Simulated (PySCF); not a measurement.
Run report: Tc⁺, atomic calculation

System: Tc⁺, configuration 1s2 2s2 2p6 3s2 3p6 3d10 4s2 4p6 4d5 5s1, multiplicity 7.
Method: unrestricted HF, cc-pVDZ-PP with ECP28, scalar-relativistic core potential (PySCF).

## The input
```python
from pyscf import gto, scf, dft, mp, cc
import basis_set_exchange as bse
txt = bse.get_basis("cc-pVDZ-PP", elements=["Tc"], fmt="nwchem", header=False)
cut = txt.index("\nECP")
mol = gto.M(atom="Tc 0 0 0", charge=1, spin=6, symmetry="D2h",
            basis=gto.basis.parse(txt[:cut]),
            ecp={"Tc": gto.basis.parse_ecp(txt[cut:])})
mf = scf.UHF(mol)
mf.irrep_nelec = {'Ag': (4, 1), 'B1g': (1, 0), 'B2g': (1, 0), 'B3g': (1, 0), 'B1u': (1, 1), 'B2u': (1, 1), 'B3u': (1, 1)}
mf.kernel()
```

The script is an equivalent of what the driver set up; the driver started from orbitals of its own, so the log can be shorter than this script's would be, and it computed the properties (radii, ⟨L²⟩, response) afterwards. It held the occupations shell by shell, which the script's counts by irreducible representation don't always enforce.

Hardware: 1 thread of Arm Neoverse V2, 23 GiB of memory available, shared host.

Launched within a batch (the task file carries these settings):
```bash
OMP_NUM_THREADS=1 python <driver script> TASK.json OUT
```

## Log (extracts)
```
damping factor = 0
level_shift factor = 0
DIIS = <class 'pyscf.scf.diis.CDIIS'>
diis_start_cycle = 1
diis_space = 10
diis_damp = 0
SCF conv_tol = 1e-09
SCF conv_tol_grad = None
number electrons alpha = 10  beta = 4
cycle= 1 E= -79.6417744050864  delta_E= -7.53e-12  |g|= 1.02e-06  |ddm|= 1.38e-05
converged SCF energy = -79.6417744050864  <S^2> = 12.001076  2S+1 = 7.0003075
```

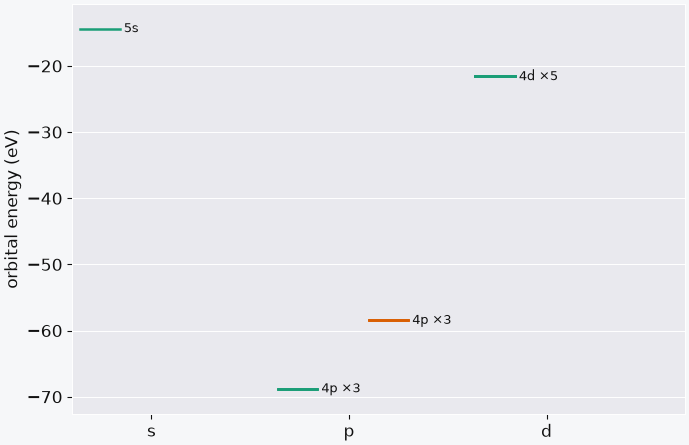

**Figure 1.** Orbital energies of the mean field, from the top down to −68.8 eV, by angular momentum, α spin at the left of each column and β at the right; ×n counts the orbitals under one label. The highest filled orbital is 5s α at −14.4 eV, the lowest empty one s β at −5.47 eV.

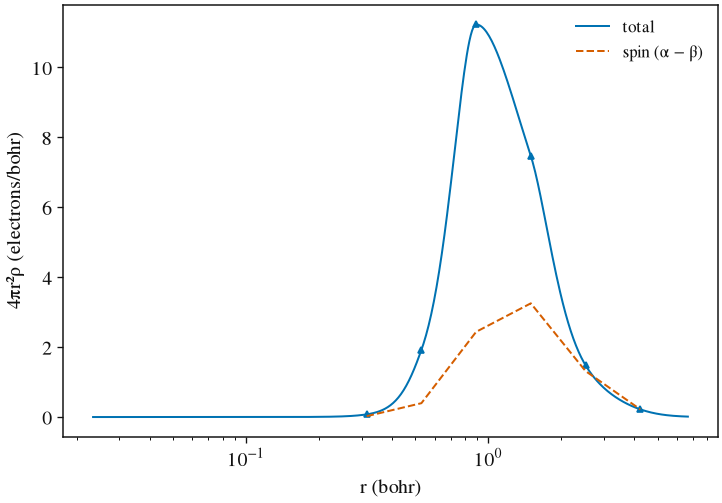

**Figure 2.** Spherically averaged radial density 4πr²ρ of the mean field (valence electrons alone, under a core potential) and its spin part; markers are the stored points, which are sparse, and the line is a monotone interpolation between them. The largest stored value is 11.2 electrons/bohr at r = 0.89 bohr. Root-mean-square radii of the shells: 4s 1.14, 4p 1.27, 4d 1.78, 5s 3.38 bohr.

## Key numbers

- outcome: converged
- total energy (valence electrons, under a core potential): −79.641774 hartree
- ⟨S²⟩: 12.001
- SCF iterations: 1

Cost: the PySCF run behind this needed 0.08 s on one thread of Arm Neoverse V2. The machine was shared, so the time is rough. Work shared with other runs, such as the integrals, isn't counted.
